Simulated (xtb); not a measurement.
## Energy and gradient calculation of C₂H₆BClSi (charge +1)

C₂H₆BClSi, charge +1, multiplicity 2, computed with GFN0-xTB (xtb 6.7.1).

The geometry is that of the parent species in another charge or spin state. The geometry comes from this level: GFN2-xTB.

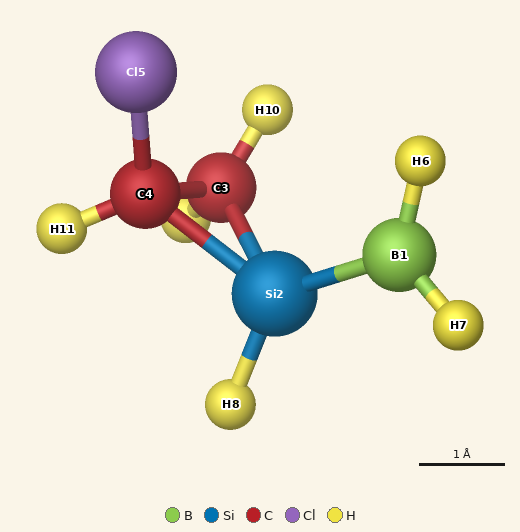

Figure 1. The input geometry (ball-and-stick view, seen at a tilt; atoms are numbered from 1 in the order of the input). Bond lengths as drawn: B–H 1.17 Å, B–Si 1.90 Å, C–C 1.49 Å, C–Cl 1.76 Å, C–H 1.08 Å, C–Si 1.92 to 1.94 Å and H–Si 1.47 Å.

**Input (in.coord)**
```
$coord angs
    -1.3678200    -0.6438200     1.4877800  B
    -0.4535000    -0.7292500    -0.1796700  Si
     1.3176500     0.0025000    -0.3380200  C
     0.2898100     0.8813700    -0.9654300  C
     0.0177000     2.4530400    -0.2238000  Cl
    -1.1408200     0.1952100     2.2708700  H
    -2.1783000    -1.4421600     1.7660300  H
    -0.6179500    -1.6440000    -1.3183000  H
     2.0292700    -0.4490300    -1.0138000  H
     1.7877500     0.3864900     0.5552700  H
     0.3161900     0.9896500    -2.0409300  H
$end
```

Machine: 1 thread of Intel Xeon @ 2.50GHz (Skylake/Cascade Lake), 128 GiB of memory available, shared host.

Command:
```bash
xtb in.coord --grad --json --chrg 1 -u 1 --gfn 0 | tee out.txt
```

**Output**
```
* xtb version 6.7.1
   ID    Z sym.   atoms
    1    5 B      1
    2   14 Si     2
    3    6 C      3, 4
    4   17 Cl     5
    5    1 H      6-11

           -------------------------------------------------
          |                Calculation Setup                |
           -------------------------------------------------

          program call               : xtb in.coord --grad --json --chrg 1 -u 1 --gfn 0
          coordinate file            : in.coord
          omp threads                :                     1

           -------------------------------------------------
          |                 G F N 0 - x T B                 |
           -------------------------------------------------

      * Hamiltonian:
        H0-scaling (s, p, d)           2.000000    2.486800    2.270000
        zeta-weighting                 1.000000
      * Dispersion:
        s8                             2.850000
        a1                             0.800000
        a2                             4.600000
        s9                             0.000000
      * Repulsion:
        kExp                           1.500000
        rExp                           1.000000
      * Coulomb:
        alpha                          0.000000
        third order                    atomic
        anisotropic                    false
      * Polar bond correction:
        rad-shift                      0.053700
        strength                      -0.012900
        en-exp                         3.484700
        en-scale                       0.509700

          ...................................................
          :                      SETUP                      :
          :.................................................:
          :  # basis functions                  44          :
          :  # atomic orbitals                  42          :
          :  # shells                           24          :
          :  # electrons                        27          :
          :  electronic temp.          300.0000000     K    :
          :  accuracy                    1.0000000          :
          :  -> integral cutoff          0.2500000E+02      :
          :  -> integral neglect         0.1000000E-07      :
          ...................................................
  Checking positiv definite overlap ...  done.

         #    Occupation            Energy/Eh            Energy/eV
      -------------------------------------------------------------
         1        2.0000           -0.9716274             -26.4393
       ...           ...                  ...                  ...
         8        2.0000           -0.5010314             -13.6338
         9        2.0000           -0.4864149             -13.2360
        10        2.0000           -0.4779751             -13.0064
        11        2.0000           -0.4474994             -12.1771
        12        2.0000           -0.4324238             -11.7669
        13        2.0000           -0.4022005             -10.9444
        14        1.0000           -0.3736605             -10.1678 (HOMO)
        15                         -0.2951790              -8.0322 (LUMO)
        16                         -0.2335347              -6.3548
        17                         -0.2149137              -5.8481
        18                         -0.2130287              -5.7968
        19                         -0.1514462              -4.1211
       ...                                ...                  ...
        42                          1.0425304              28.3687
      -------------------------------------------------------------
                  HL-Gap            0.0784815 Eh            2.1356 eV
             Fermi-level            0.0000000 Eh            0.0000 eV

 EHT (total)                   0 d,  0 h,  0 min,  0.004 sec
 EHT setup                      ...        0 min,  0.000 sec (  2.072%)
 Coordination number            ...        0 min,  0.000 sec (  1.002%)
 EEQ model density              ...        0 min,  0.000 sec (  1.129%)
 D4 Dispersion                  ...        0 min,  0.000 sec (  3.373%)
 Integral evaluation            ...        0 min,  0.001 sec ( 30.465%)
 Cholesky factorization         ...        0 min,  0.000 sec (  1.150%)
 Zeroth order Hamiltonian       ...        0 min,  0.001 sec ( 12.547%)
 Gradient calculation           ...        0 min,  0.002 sec ( 43.745%)

         :::::::::::::::::::::::::::::::::::::::::::::::::::::
         ::                     SUMMARY                     ::
         :::::::::::::::::::::::::::::::::::::::::::::::::::::
         :: total energy             -13.144524105634 Eh    ::
         :: gradient norm              0.058684574713 Eh/a0 ::
         :: HOMO-LUMO gap              2.135589722026 eV    ::
         ::.................................................::
         :: H0 energy                -14.608055891324 Eh    ::
         :: repulsion energy           0.161224491953 Eh    ::
         :: electrostat energy         1.304961167164 Eh    ::
         :: -> Gsolv                   0.000000000000 Eh    ::
         ::    -> Gsasa                0.000000000000 Eh    ::
         ::    -> Gshift               0.000000000000 Eh    ::
         :: dispersion energy         -0.002653873427 Eh    ::
         :: short-range corr.         -0.000000000000 Eh    ::
         :: add. restraining           0.000000000000 Eh    ::
         :: total charge               1.000000000000 e     ::
         :::::::::::::::::::::::::::::::::::::::::::::::::::::

           -------------------------------------------------
          |                Property Printout                |
           -------------------------------------------------

    * Orbital Energies and Occupations

         #    Occupation            Energy/Eh            Energy/eV
      -------------------------------------------------------------
         1        2.0000           -0.9716274             -26.4393
         2        2.0000           -0.6294079             -17.1271
         3        2.0000           -0.5919534             -16.1079
         4        2.0000           -0.5768165             -15.6960
         5        2.0000           -0.5500067             -14.9664
         6        2.0000           -0.5316868             -14.4679
         7        2.0000           -0.5181540             -14.0997
         8        2.0000           -0.5010314             -13.6338
         9        2.0000           -0.4864149             -13.2360
        10        2.0000           -0.4779751             -13.0064
        11        2.0000           -0.4474994             -12.1771
        12        2.0000           -0.4324238             -11.7669
        13        2.0000           -0.4022005             -10.9444
        14        1.0000           -0.3736605             -10.1678 (HOMO)
        15                         -0.2951790              -8.0322 (LUMO)
        16                         -0.2335347              -6.3548
        17                         -0.2149137              -5.8481
        18                         -0.2130287              -5.7968
        19                         -0.1514462              -4.1211
        20                         -0.1473678              -4.0101
        21                         -0.1328961              -3.6163
        22                         -0.1115102              -3.0343
        23                         -0.1016128              -2.7650
        24                         -0.0945838              -2.5738
        25                         -0.0932394              -2.5372
       ...                                ...                  ...
        42                          1.0425304              28.3687
      -------------------------------------------------------------
                  HL-Gap            0.0784815 Eh            2.1356 eV
             Fermi-level            0.0000000 Eh            0.0000 eV

     #   Z          covCN         q      C6AA      α(0)
     1   5 B        2.826    -0.200    43.062    10.692
     2  14 Si       3.621     0.533   136.762    21.659
     3   6 C        3.716    -0.408    33.041     8.308
     4   6 C        3.659    -0.006    23.406     7.019
     5  17 Cl       0.924    -0.052    98.833    15.197
     6   1 H        0.939     0.205     1.071     1.618
     7   1 H        0.939     0.209     1.054     1.605
     8   1 H        0.917     0.022     2.704     2.572
     9   1 H        0.926     0.251     0.872     1.460
    10   1 H        0.926     0.260     0.841     1.434
    11   1 H        0.926     0.185     1.179     1.698

 Mol. C6AA /au·bohr⁶  :       2045.703076
 Mol. C8AA /au·bohr⁸  :      80188.996741
 Mol. α(0) /au        :         73.261722

Wiberg/Mayer (AO) data.
largest (>0.10) Wiberg bond orders for each atom

 ---------------------------------------------------------------------------
     #   Z sym  total        # sym  WBO       # sym  WBO       # sym  WBO
 ---------------------------------------------------------------------------
     1   5 B    2.740 --     2 Si   0.954     6 H    0.852     7 H    0.850
     2  14 Si   3.381 --     1 B    0.954     8 H    0.886     3 C    0.720
                             4 C    0.601
     3   6 C    3.929 --     4 C    1.178    10 H    0.959     9 H    0.955
                             2 Si   0.720
     4   6 C    3.831 --     3 C    1.178     5 Cl   1.065    11 H    0.956
                             2 Si   0.601
     5  17 Cl   1.248 --     4 C    1.065
     6   1 H    0.897 --     1 B    0.852
     7   1 H    0.896 --     1 B    0.850
     8   1 H    0.942 --     2 Si   0.886
     9   1 H    0.985 --     3 C    0.955
    10   1 H    0.991 --     3 C    0.959
    11   1 H    0.990 --     4 C    0.956
 ---------------------------------------------------------------------------

Topologies differ in total number of bonds
Writing topology from bond orders to xtbtopo.mol

 dipole moment from electron density (au)
     X       Y       Z
  -0.5897  -0.6251  -0.1119  total (Debye):    2.203

           -------------------------------------------------
          | TOTAL ENERGY              -13.144524105634 Eh   |
          | GRADIENT NORM               0.058684574713 Eh/α |
          | HOMO-LUMO GAP               2.135589722026 eV   |
           -------------------------------------------------

------------------------------------------------------------------------
------------------------------------------------------------------------
 total:
 *  cpu-time:     0 d,  0 h,  0 min,  0.016 sec
 * ratio c/w:     1.000 speedup
 SCF:
 *  cpu-time:     0 d,  0 h,  0 min,  0.004 sec
 * ratio c/w:     1.000 speedup
```

**Standard error**
```
normal termination of xtb
```

**Results in brief**

- outcome: converged
- electrons treated: 27
- total energy: −13.144524 hartree
- dispersion energy: −0.002654 hartree
- basis functions: 44
- largest force: 2.021 eV/Å
- peak memory: 0.071 GiB
